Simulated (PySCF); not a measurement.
## Run report: Si3H8SO, geometry relaxation

The run: geometry relaxation of Si3H8SO. Method and program: PBE0-D3(BJ)/def2-SVP geometry optimisation, gas phase (PySCF 2.14.0).

It belongs to a series of runs on one base structure; here: H on Si replaced by SH.

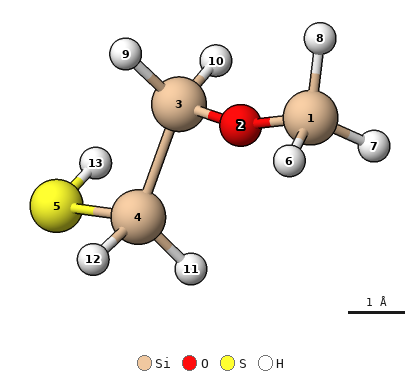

The starting structure (ball-and-stick view, seen at a tilt; atoms are numbered from 1 in the order of the input). Bond lengths as drawn: H–S 1.34 Å, H–Si 1.42 to 1.50 Å, O–Si 1.63 to 1.65 Å, Si–Si 2.26 Å and S–Si 2.19 Å.

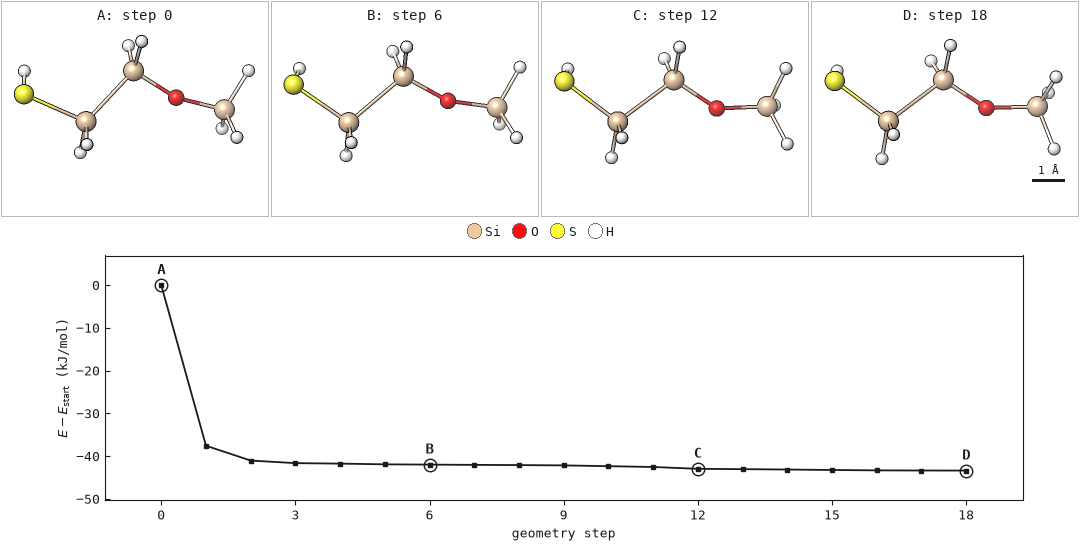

Frames of the relaxation (ball-and-stick view, seen at a tilt) above the curves, on which the letters mark them (steps are counted from 0).

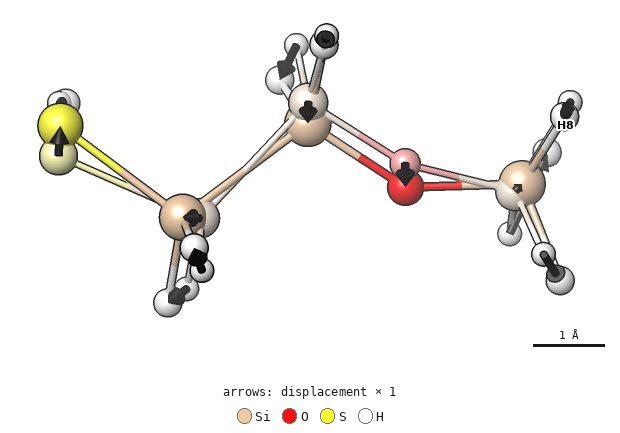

Start (faint) and end (solid) with the displacements as black arrows, at true length (ball-and-stick view, seen at a tilt). The two geometries are laid on each other by the best rigid fit. The largest move after the best rigid fit is that of H7, 1.27 Å. Largest moves by element: H 1.27 Å, S 0.43 Å, O 0.39 Å, Si 0.35 Å. Among the contacts that change: Si3–Si4 2.263 → 2.338 Å, Si1–H6 1.424 → 1.489 Å, Si3–H10 1.461 → 1.499 Å, Si4–S5 2.195 → 2.160 Å. Among the angles that change: Si1–O2–Si3 160.7° → 145.3°, S5–Si4–H11 102.7° → 112.4°, O2–Si3–Si4 101.6° → 110.9°. After 18 geometry steps the energy has fallen by 43.4 kJ/mol. Largest force component: 2.1 eV/Å at the start, 0.016 eV/Å at the end. (Atoms are counted from 1 in the order of the input.)

The input and output of the run follow.

### Input
```
{"job": {"xc": "PBE0", "basis": "def2-SVP", "d3": "d3bj", "grid": 1, "shake": 0.01, "kind": "geom"}, "charge": 0, "multiplicity": 1}
Si     2.792550    -0.074650     0.027290
O      1.162050     0.077150     0.210930
Si    -0.304130     0.750650     0.461410
Si    -1.687760    -0.890090    -0.256680
S     -3.772470    -0.217410    -0.120600
H      3.098870    -1.323540     0.638880
H      3.010350    -0.033400    -1.418870
H      3.428470     1.085550     0.687030
H     -0.343470     1.110900     1.912070
H     -0.343220     2.004550    -0.287330
H     -1.584680    -1.332640    -1.640160
H     -1.804080    -2.113170     0.553720
H     -3.646650     0.939230    -0.778010
```

The first line tells a small driver script what to run in PySCF; the rest is the geometry in Å.

Launch command:
```bash
OMP_NUM_THREADS=1 python <driver script> task.json out
```

### The program's output
```
step   0  E = -1345.73588988  max force = 0.040809
step   1  E = -1345.75018953  max force = 0.016224
step   2  E = -1345.75151010  max force = 0.006591
step   3  E = -1345.75174059  max force = 0.000570
step   4  E = -1345.75178301  max force = 0.001261
step   5  E = -1345.75184687  max force = 0.002319
step   6  E = -1345.75187213  max force = 0.001713
step   7  E = -1345.75189421  max force = 0.001109
step   8  E = -1345.75191455  max force = 0.000939
step   9  E = -1345.75194012  max force = 0.001668
step  10  E = -1345.75201223  max force = 0.003068
step  11  E = -1345.75208258  max force = 0.002589
step  12  E = -1345.75224627  max force = 0.000721
step  13  E = -1345.75227544  max force = 0.000886
step  14  E = -1345.75230968  max force = 0.000889
step  15  E = -1345.75235066  max force = 0.001167
step  16  E = -1345.75238413  max force = 0.000666
step  17  E = -1345.75239657  max force = 0.000472
step  18  E = -1345.75240113  max force = 0.000312
optimisation converged
```

### Trajectory as extended XYZ (Å, eV, eV/Å), 17 of the 19 frames kept, from step=0 to step=18
```
13
Properties=species:S:1:pos:R:3:forces:R:3 step=0 energy=-36619.33878
Si    2.7925   -0.0746    0.0273   -1.0941   1.1023  -0.2001
O     1.1621    0.0771    0.2109    0.4938  -0.3890  -0.1181
Si   -0.3041    0.7507    0.4614    0.8631   0.3006   0.8011
Si   -1.6878   -0.8901   -0.2567   -2.0985   0.0136  -0.0062
S    -3.7725   -0.2174   -0.1206    0.0397  -0.2812   0.4213
H     3.0989   -1.3235    0.6389    0.7238  -1.1827   0.4885
H     3.0103   -0.0334   -1.4189    0.4777  -0.1122  -0.5253
H     3.4285    1.0856    0.6870    0.4009   0.1021   0.1274
H    -0.3435    1.1109    1.9121   -0.4711  -0.0618   0.0359
H    -0.3432    2.0046   -0.2873   -0.4451   0.5617  -0.4421
H    -1.5847   -1.3326   -1.6402    0.6393  -0.1095  -0.7271
H    -1.8041   -2.1132    0.5537    0.3259  -0.2610   0.3884
H    -3.6467    0.9392   -0.7780    0.1445   0.3170  -0.2438
13
Properties=species:S:1:pos:R:3:forces:R:3 step=1 energy=-36619.72789
Si    2.8326   -0.0653    0.0252   -0.3074   0.1171   0.0289
O     1.1934    0.0703    0.1985    0.0565   0.0456  -0.0084
Si   -0.3120    0.7241    0.4429    0.5507  -0.1043   0.1014
Si   -1.8069   -0.8990   -0.2654   -0.8343   0.1120  -0.0508
S    -3.8365   -0.1363   -0.0582    0.1123  -0.0048   0.0787
H     3.2458   -1.3511    0.6397    0.1283  -0.1022   0.0241
H     3.1687   -0.0480   -1.4237    0.0772  -0.0348  -0.0806
H     3.5208    1.0734    0.6988    0.0615   0.0165   0.0381
H    -0.4729    1.0455    1.8932   -0.1298   0.0206  -0.0157
H    -0.4461    1.9816   -0.3491   -0.1378   0.0691  -0.0374
H    -1.5964   -1.3201   -1.6766    0.2214  -0.0480  -0.1111
H    -1.8507   -2.1051    0.6028    0.1584  -0.0840   0.0725
H    -3.6343    1.0130   -0.7384    0.0429  -0.0027  -0.0398
13
Properties=species:S:1:pos:R:3:forces:R:3 step=2 energy=-36619.76383
Si    2.8468   -0.0587    0.0267   -0.0585   0.0542  -0.0019
O     1.2065    0.0546    0.1960   -0.0314   0.0622   0.0226
Si   -0.3040    0.6970    0.4394    0.1965  -0.0736  -0.0024
Si   -1.8528   -0.8983   -0.2638   -0.3389   0.0049  -0.0276
S    -3.8571   -0.0943   -0.0471    0.1122  -0.0084   0.0214
H     3.3031   -1.3429    0.6299    0.0166  -0.0088  -0.0037
H     3.2029   -0.0324   -1.4228    0.0023  -0.0160   0.0039
H     3.5262    1.0831    0.7111   -0.0022  -0.0098   0.0113
H    -0.5059    1.0248    1.8834   -0.0097   0.0031  -0.0004
H    -0.4763    1.9551   -0.3535   -0.0170   0.0103  -0.0048
H    -1.5967   -1.3344   -1.6716    0.0606  -0.0058  -0.0012
H    -1.8654   -2.1039    0.6164    0.0503  -0.0024   0.0015
H    -3.6218    1.0332   -0.7543    0.0193  -0.0098  -0.0187
13
Properties=species:S:1:pos:R:3:forces:R:3 step=3 energy=-36619.77010
Si    2.8544   -0.0457    0.0295    0.0283   0.0133  -0.0030
O     1.2135    0.0414    0.1933   -0.0272   0.0086   0.0145
Si   -0.2998    0.6695    0.4345   -0.0081  -0.0169  -0.0189
Si   -1.8848   -0.9060   -0.2618    0.0024  -0.0293  -0.0042
S    -3.8590   -0.0569   -0.0421    0.0249   0.0202   0.0029
H     3.3349   -1.3275    0.6221   -0.0086   0.0072  -0.0035
H     3.2181   -0.0071   -1.4181   -0.0063  -0.0003   0.0063
H     3.5144    1.0988    0.7281   -0.0071  -0.0029   0.0029
H    -0.5099    1.0026    1.8762    0.0143  -0.0041   0.0092
H    -0.4818    1.9281   -0.3583    0.0053   0.0012  -0.0013
H    -1.6129   -1.3543   -1.6645   -0.0095   0.0026   0.0088
H    -1.8905   -2.1070    0.6258   -0.0079   0.0056  -0.0059
H    -3.5910    1.0470   -0.7750   -0.0006  -0.0051  -0.0077
13
Properties=species:S:1:pos:R:3:forces:R:3 step=4 energy=-36619.77125
Si    2.8582   -0.0370    0.0319    0.0241   0.0102  -0.0006
O     1.2162    0.0333    0.1917   -0.0051  -0.0209   0.0040
Si   -0.2992    0.6539    0.4314   -0.0356   0.0099  -0.0080
Si   -1.8956   -0.9145   -0.2599    0.0649  -0.0258  -0.0024
S    -3.8532   -0.0333   -0.0419   -0.0075   0.0276   0.0051
H     3.3494   -1.3178    0.6172   -0.0070   0.0040  -0.0012
H     3.2250    0.0136   -1.4143   -0.0027   0.0033   0.0032
H     3.5042    1.1091    0.7409   -0.0025  -0.0004   0.0006
H    -0.5069    0.9892    1.8735    0.0069  -0.0067   0.0033
H    -0.4820    1.9123   -0.3622   -0.0023  -0.0026  -0.0003
H    -1.6292   -1.3703   -1.6610   -0.0135   0.0002   0.0056
H    -1.9126   -2.1115    0.6326   -0.0166   0.0049  -0.0039
H    -3.5687    1.0561   -0.7902   -0.0030  -0.0035  -0.0052
13
Properties=species:S:1:pos:R:3:forces:R:3 step=6 energy=-36619.77368
Si    2.8777    0.0016    0.0438   -0.0069   0.0135   0.0078
O     1.2311   -0.0154    0.1790    0.0263  -0.0776  -0.0224
Si   -0.2944    0.5790    0.4130   -0.0371   0.0622   0.0237
Si   -1.9348   -0.9542   -0.2486    0.0881   0.0031  -0.0098
S    -3.8094    0.0928   -0.0367   -0.0366   0.0124   0.0127
H     3.4198   -1.2780    0.5829    0.0018  -0.0063   0.0018
H     3.2619    0.1316   -1.3924    0.0056   0.0081  -0.0051
H     3.4532    1.1457    0.8134    0.0075   0.0033  -0.0025
H    -0.4987    0.9226    1.8544   -0.0100  -0.0061  -0.0071
H    -0.4912    1.8313   -0.3885   -0.0094  -0.0074  -0.0017
H    -1.7180   -1.4546   -1.6417   -0.0072  -0.0079  -0.0040
H    -2.0342   -2.1231    0.6733   -0.0164  -0.0016   0.0045
H    -3.4573    1.1038   -0.8624   -0.0057   0.0042   0.0021
13
Properties=species:S:1:pos:R:3:forces:R:3 step=7 energy=-36619.77428
Si    2.8816    0.0058    0.0450   -0.0055   0.0170   0.0084
O     1.2342   -0.0293    0.1721    0.0035  -0.0570  -0.0188
Si   -0.2915    0.5682    0.4057   -0.0019   0.0415   0.0169
Si   -1.9378   -0.9591   -0.2463    0.0162   0.0090  -0.0048
S    -3.7995    0.1153   -0.0267   -0.0088  -0.0046   0.0041
H     3.4320   -1.2771    0.5678    0.0021  -0.0038  -0.0013
H     3.2721    0.1627   -1.3870    0.0029   0.0043  -0.0030
H     3.4435    1.1437    0.8341    0.0041   0.0007  -0.0006
H    -0.4965    0.9137    1.8461   -0.0062  -0.0005  -0.0034
H    -0.4915    1.8170   -0.4000   -0.0009  -0.0032  -0.0014
H    -1.7388   -1.4716   -1.6376   -0.0012  -0.0034  -0.0023
H    -2.0560   -2.1197    0.6840   -0.0013  -0.0031   0.0031
H    -3.4462    1.1134   -0.8675   -0.0031   0.0030   0.0032
13
Properties=species:S:1:pos:R:3:forces:R:3 step=8 energy=-36619.77483
Si    2.8832    0.0048    0.0441    0.0036   0.0191   0.0069
O     1.2350   -0.0409    0.1631   -0.0199  -0.0303  -0.0112
Si   -0.2879    0.5672    0.3978    0.0264   0.0113   0.0036
Si   -1.9373   -0.9586   -0.2439   -0.0483   0.0084   0.0043
S    -3.7974    0.1213   -0.0131    0.0166  -0.0150  -0.0048
H     3.4368   -1.2845    0.5478    0.0000   0.0002  -0.0043
H     3.2804    0.1896   -1.3830   -0.0012   0.0000   0.0000
H     3.4373    1.1320    0.8542   -0.0013  -0.0026   0.0020
H    -0.4921    0.9162    1.8370    0.0005   0.0056   0.0016
H    -0.4865    1.8124   -0.4132    0.0061   0.0018  -0.0002
H    -1.7516   -1.4802   -1.6337    0.0037   0.0031   0.0000
H    -2.0607   -2.1135    0.6932    0.0126  -0.0022  -0.0006
H    -3.4536    1.1170   -0.8608    0.0011   0.0005   0.0027
13
Properties=species:S:1:pos:R:3:forces:R:3 step=9 energy=-36619.77553
Si    2.8849    0.0046    0.0427    0.0159   0.0195   0.0053
O     1.2360   -0.0612    0.1472   -0.0357  -0.0087  -0.0046
Si   -0.2818    0.5625    0.3841    0.0394  -0.0147  -0.0076
Si   -1.9417   -0.9585   -0.2376   -0.0858   0.0059   0.0140
S    -3.7946    0.1336    0.0065    0.0289  -0.0223  -0.0123
H     3.4466   -1.2948    0.5106   -0.0026   0.0036  -0.0066
H     3.2924    0.2389   -1.3745   -0.0048  -0.0026   0.0024
H     3.4229    1.1114    0.8914   -0.0063  -0.0054   0.0042
H    -0.4810    0.9205    1.8216    0.0074   0.0113   0.0056
H    -0.4760    1.8028   -0.4350    0.0108   0.0053   0.0006
H    -1.7742   -1.4943   -1.6244    0.0060   0.0098   0.0011
H    -2.0681   -2.1045    0.7105    0.0217  -0.0004  -0.0042
H    -3.4598    1.1218   -0.8534    0.0051  -0.0013   0.0022
13
Properties=species:S:1:pos:R:3:forces:R:3 step=10 energy=-36619.77749
Si    2.8875    0.0047    0.0388    0.0535   0.0126   0.0007
O     1.2382   -0.1354    0.0794   -0.0709   0.0539   0.0136
Si   -0.2578    0.5445    0.3277    0.0498  -0.0836  -0.0328
Si   -1.9606   -0.9579   -0.2111   -0.1578   0.0030   0.0455
S    -3.7854    0.1747    0.0778    0.0451  -0.0378  -0.0324
H     3.4838   -1.3236    0.3598   -0.0061   0.0126  -0.0113
H     3.3286    0.4337   -1.3223   -0.0103  -0.0102   0.0067
H     3.3579    1.0147    1.0364   -0.0172  -0.0116   0.0052
H    -0.4280    0.9410    1.7583    0.0263   0.0256   0.0135
H    -0.4354    1.7658   -0.5221    0.0199   0.0114   0.0023
H    -1.8583   -1.5421   -1.5846    0.0130   0.0273   0.0012
H    -2.0834   -2.0713    0.7766    0.0400   0.0030  -0.0127
H    -3.4813    1.1340   -0.8250    0.0148  -0.0062   0.0006
13
Properties=species:S:1:pos:R:3:forces:R:3 step=11 energy=-36619.77941
Si    2.8848    0.0007    0.0354    0.0460   0.0075   0.0001
O     1.2353   -0.1532    0.0549   -0.0584   0.0583   0.0143
Si   -0.2507    0.5478    0.3098    0.0393  -0.0858  -0.0307
Si   -1.9658   -0.9528   -0.1988   -0.1331  -0.0019   0.0432
S    -3.7946    0.1684    0.0986    0.0399  -0.0272  -0.0267
H     3.4882   -1.3361    0.3020   -0.0074   0.0115  -0.0095
H     3.3352    0.4933   -1.3008   -0.0097  -0.0089   0.0048
H     3.3373    0.9686    1.0818   -0.0156  -0.0097   0.0050
H    -0.4027    0.9623    1.7377    0.0265   0.0235   0.0109
H    -0.4192    1.7630   -0.5506    0.0139   0.0100   0.0013
H    -1.8731   -1.5453   -1.5694    0.0124   0.0256   0.0001
H    -2.0677   -2.0613    0.7969    0.0317   0.0043  -0.0122
H    -3.5015    1.1276   -0.8079    0.0144  -0.0070  -0.0006
13
Properties=species:S:1:pos:R:3:forces:R:3 step=12 energy=-36619.78386
Si    2.8763   -0.0004    0.0280    0.0098  -0.0156  -0.0015
O     1.2305   -0.2112   -0.0260    0.0084   0.0371   0.0015
Si   -0.2295    0.5358    0.2525   -0.0212  -0.0325  -0.0054
Si   -1.9918   -0.9473   -0.1539    0.0210  -0.0135   0.0123
S    -3.8063    0.1806    0.1566   -0.0089   0.0047  -0.0009
H     3.5206   -1.3405    0.1164   -0.0066  -0.0008  -0.0011
H     3.3444    0.6948   -1.2080   -0.0029   0.0060   0.0005
H     3.2572    0.8180    1.2199   -0.0057  -0.0026   0.0026
H    -0.3151    1.0090    1.6695    0.0145   0.0069  -0.0009
H    -0.3845    1.7303   -0.6398   -0.0058  -0.0009  -0.0027
H    -1.9322   -1.5655   -1.5146    0.0023   0.0092  -0.0022
H    -2.0438   -2.0354    0.8667   -0.0083   0.0032  -0.0019
H    -3.5202    1.1149   -0.7776    0.0033  -0.0012  -0.0004
13
Properties=species:S:1:pos:R:3:forces:R:3 step=14 energy=-36619.78559
Si    2.8727    0.0047    0.0240   -0.0362  -0.0280   0.0061
O     1.2300   -0.2199   -0.0837    0.0321   0.0236  -0.0185
Si   -0.2235    0.5330    0.2138   -0.0003   0.0152   0.0205
Si   -1.9983   -0.9535   -0.1180    0.0457  -0.0033  -0.0154
S    -3.8061    0.1837    0.1872   -0.0130   0.0124   0.0100
H     3.5304   -1.3298   -0.0351    0.0073  -0.0024  -0.0034
H     3.3512    0.8502   -1.1102    0.0038   0.0071   0.0026
H     3.2131    0.6779    1.3146    0.0121   0.0033   0.0001
H    -0.2594    1.0474    1.6194   -0.0114  -0.0046  -0.0040
H    -0.3961    1.7071   -0.7028   -0.0172  -0.0104  -0.0037
H    -1.9567   -1.5893   -1.4709    0.0003  -0.0127  -0.0008
H    -2.0317   -2.0228    0.9220   -0.0155  -0.0028   0.0044
H    -3.5201    1.0941   -0.7705   -0.0076   0.0025   0.0021
13
Properties=species:S:1:pos:R:3:forces:R:3 step=15 energy=-36619.78670
Si    2.8738    0.0153    0.0190   -0.0600  -0.0265   0.0114
O     1.2325   -0.1914   -0.1343    0.0253   0.0169  -0.0219
Si   -0.2271    0.5411    0.1836    0.0325   0.0416   0.0303
Si   -1.9916   -0.9686   -0.0817    0.0121   0.0166  -0.0339
S    -3.8001    0.1750    0.2064    0.0029   0.0040   0.0114
H     3.5287   -1.3017   -0.2112    0.0178   0.0018  -0.0039
H     3.3639    1.0064   -0.9847    0.0099   0.0028  -0.0022
H     3.1979    0.5082    1.3925    0.0184   0.0028  -0.0014
H    -0.2298    1.0921    1.5761   -0.0280  -0.0136  -0.0026
H    -0.4453    1.6892   -0.7561   -0.0111  -0.0129  -0.0032
H    -1.9583   -1.6273   -1.4238   -0.0013  -0.0289   0.0052
H    -2.0202   -2.0145    0.9811   -0.0058  -0.0078   0.0065
H    -3.5188    1.0591   -0.7772   -0.0128   0.0033   0.0042
13
Properties=species:S:1:pos:R:3:forces:R:3 step=16 energy=-36619.78761
Si    2.8787    0.0216    0.0150   -0.0338  -0.0086   0.0089
O     1.2345   -0.1508   -0.1324   -0.0012   0.0141  -0.0134
Si   -0.2366    0.5562    0.1875    0.0343   0.0225   0.0164
Si   -1.9797   -0.9783   -0.0746   -0.0252   0.0202  -0.0243
S    -3.7988    0.1555    0.1999    0.0178  -0.0068   0.0058
H     3.5108   -1.2972   -0.2649    0.0107   0.0017  -0.0033
H     3.3792    1.0378   -0.9584    0.0062  -0.0006  -0.0042
H     3.2263    0.4624    1.4004    0.0062   0.0004  -0.0006
H    -0.2514    1.1105    1.5780   -0.0173  -0.0111   0.0008
H    -0.4829    1.6937   -0.7575    0.0043  -0.0050  -0.0020
H    -1.9350   -1.6488   -1.4108   -0.0025  -0.0219   0.0079
H    -2.0141   -2.0159    0.9964    0.0077  -0.0062   0.0046
H    -3.5253    1.0362   -0.7889   -0.0071   0.0012   0.0035
13
Properties=species:S:1:pos:R:3:forces:R:3 step=17 energy=-36619.78795
Si    2.8786    0.0219    0.0113   -0.0028  -0.0022   0.0051
O     1.2341   -0.1355   -0.1431   -0.0055   0.0181  -0.0023
Si   -0.2378    0.5676    0.1806    0.0098  -0.0043  -0.0041
Si   -1.9730   -0.9784   -0.0725   -0.0243   0.0089  -0.0072
S    -3.7993    0.1409    0.2143    0.0151  -0.0061  -0.0005
H     3.5049   -1.2926   -0.3016    0.0010   0.0019  -0.0017
H     3.3889    1.0591   -0.9348   -0.0003  -0.0024  -0.0030
H     3.2292    0.4248    1.4075   -0.0021  -0.0001  -0.0011
H    -0.2576    1.1210    1.5711   -0.0038  -0.0056   0.0040
H    -0.4914    1.7014   -0.7665    0.0087   0.0014   0.0012
H    -1.9314   -1.6602   -1.4034   -0.0047  -0.0080   0.0064
H    -1.9943   -2.0113    1.0041    0.0101  -0.0010   0.0018
H    -3.5453    1.0242   -0.7773   -0.0012  -0.0006   0.0013
13
Properties=species:S:1:pos:R:3:forces:R:3 step=18 energy=-36619.78807
Si    2.8792    0.0233    0.0089    0.0123  -0.0001   0.0023
O     1.2345   -0.1281   -0.1440   -0.0034   0.0138   0.0000
Si   -0.2388    0.5715    0.1792   -0.0062  -0.0160  -0.0117
Si   -1.9710   -0.9786   -0.0753   -0.0078  -0.0019   0.0043
S    -3.7979    0.1357    0.2218    0.0023  -0.0025  -0.0025
H     3.5019   -1.2938   -0.3008   -0.0033   0.0012  -0.0001
H     3.3935    1.0551   -0.9413   -0.0034  -0.0015  -0.0008
H     3.2331    0.4292    1.4034   -0.0042  -0.0002  -0.0011
H    -0.2662    1.1167    1.5727    0.0035  -0.0004   0.0035
H    -0.4907    1.7084   -0.7643    0.0057   0.0039   0.0029
H    -1.9341   -1.6671   -1.4030   -0.0047   0.0023   0.0025
H    -1.9833   -2.0096    1.0037    0.0070   0.0029   0.0005
H    -3.5546    1.0202   -0.7713    0.0024  -0.0014   0.0001
```

### Key numbers

| quantity | value |
| --- | --- |
| outcome | converged |
| total energy | −1345.752401 hartree |
| dipole moment | 1.32 D |
| point group | C1 |
| hardware | 1 CPU thread, shared host |
| wall time | 3.5 min |
| peak memory | 0.52 GiB |

Hardware: one thread of Arm Neoverse N1. The machine was shared with other jobs.
